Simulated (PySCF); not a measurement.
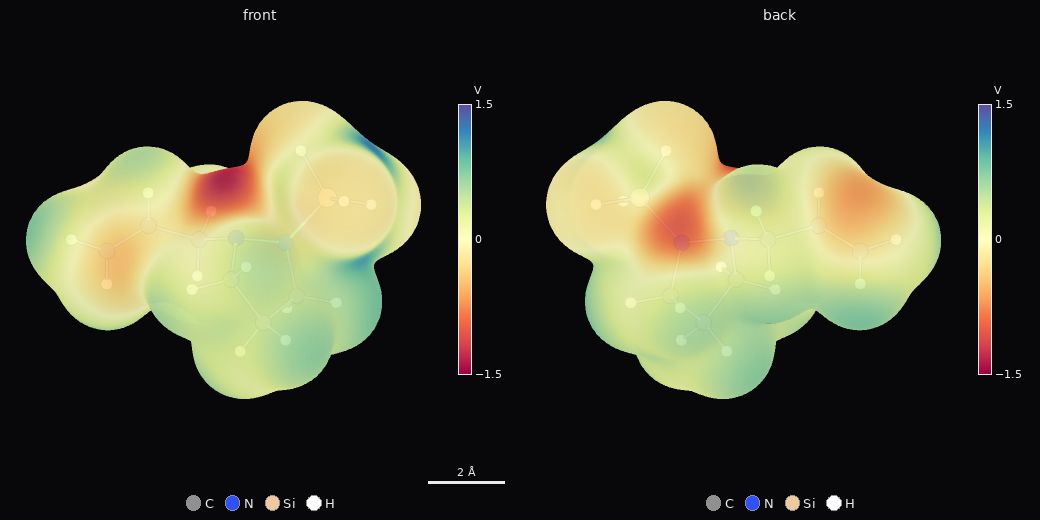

The picture shows: C6H14N2Si. The electrostatic potential painted on the density surface at 0.002 e/bohr³, seen from the front and from behind; red is negative and blue positive.

Geometry: GFN2-xTB.

Method: PBE0/pcSseg-1, SCF density, gas phase, non-relativistic (PySCF).

The calculation's input:

```
{"job": {"kind": "nmr", "xc": "PBE0", "basis": "pcSseg-1"}, "charge": 0, "multiplicity": 1}
C      3.493793     0.094574    -0.046289
C      2.380800     0.697759     0.326974
C      1.147409    -0.013290     0.783317
N     -0.023774     0.542366     0.105386
C     -0.105308     0.170863    -1.299580
C     -0.881742    -1.163895    -1.345205
C     -1.530861    -1.231201     0.050089
N     -1.224362     0.047235     0.673263
Si    -2.380939     1.244513     1.113961
H      3.586329    -0.980127    -0.042198
H      4.364857     0.644135    -0.359901
H      2.298592     1.775770     0.313009
H      1.255906    -1.097960     0.635007
H      0.994265     0.174801     1.851140
H      0.890926     0.104204    -1.735630
H     -0.667528     0.954366    -1.815105
H     -1.627631    -1.158183    -2.137428
H     -0.210389    -2.005582    -1.510641
H     -1.096494    -2.044622     0.645142
H     -2.608199    -1.380375     0.006577
H     -1.607939     2.214922     1.879433
H     -3.081264     1.919286     0.008449
H     -3.371200     0.517425     1.910309
```

Command:

```sh
OMP_NUM_THREADS=1 python probes_run.py task.json out
```

> Where is the surface potential most negative and most positive?

The most negative region (about −1.3 V, or −30 kcal/mol for a unit charge) lies over N4, the most positive (about +1.1 V, or +25 kcal/mol for a unit charge) over Si9. N4 is a likely acceptor of a hydrogen bond.

> How polar is the molecule by this calculation?

Its dipole moment is 1.60 D.

The PBE0/pcSseg-1 NMR shielding run behind this (23 atoms in its input) needed 1.8 min on one thread (processor not recorded).
